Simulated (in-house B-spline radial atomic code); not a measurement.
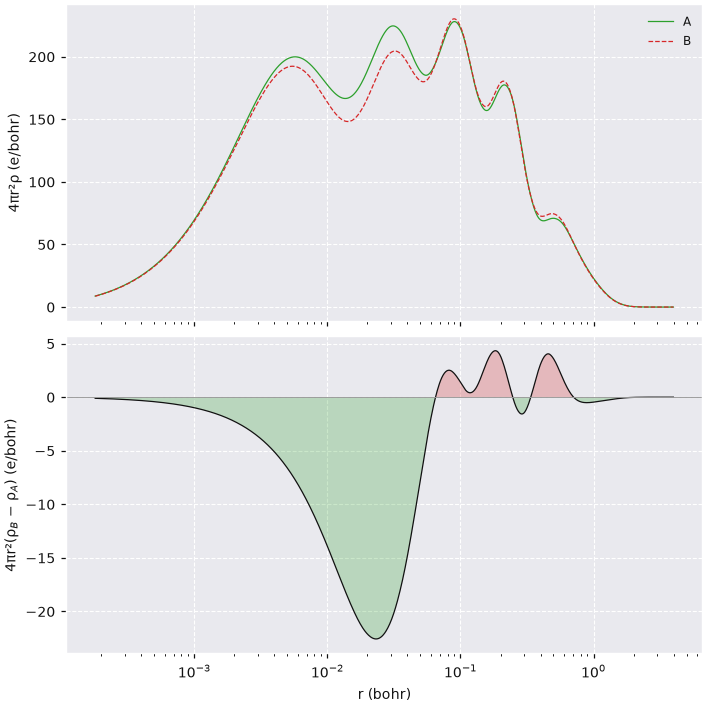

Rg¹²⁺ (Z = 111, 99 electrons) was computed in two configurations: [He] 2s2 2p5 3s2 3p6 3d10 4s2 4p6 4d10 4f14 5s2 5p6 5d10 5f14 6s2 6p6 (2p1/2: 1, 2p3/2: 4); [Kr] 4d10 4f14 5s2 5p5 5d10 5f14 6s2 6p6 (5p1/2: 1, 5p3/2: 4). Method: Dirac-Hartree-Fock, average of configuration, Fermi nucleus, basis-set limit; computed with an in-house B-spline radial code.

The plot shows both radial densities and the radial density of run B less that of run A; on the logarithmic r axis, areas aren't charges.

### Which run is A and which is B? Where does the charge move?

A is [Kr] 4d10 4f14 5s2 5p5 5d10 5f14 6s2 6p6 (5p1/2: 1, 5p3/2: 4); B is [He] 2s2 2p5 3s2 3p6 3d10 4s2 4p6 4d10 4f14 5s2 5p6 5d10 5f14 6s2 6p6 (2p1/2: 1, 2p3/2: 4). B holds 1.2 electrons more than A where the difference is positive (most at r = 0.18 bohr) and 1.2 electrons fewer where it is negative (most at r = 0.023 bohr), with no net change. The energy of B less that of A is 36.40 keV.

Cost: of two timed runs behind this, the shorter took 0.94 s of wall time and the longer 0.95 s, on one thread (processor not recorded).
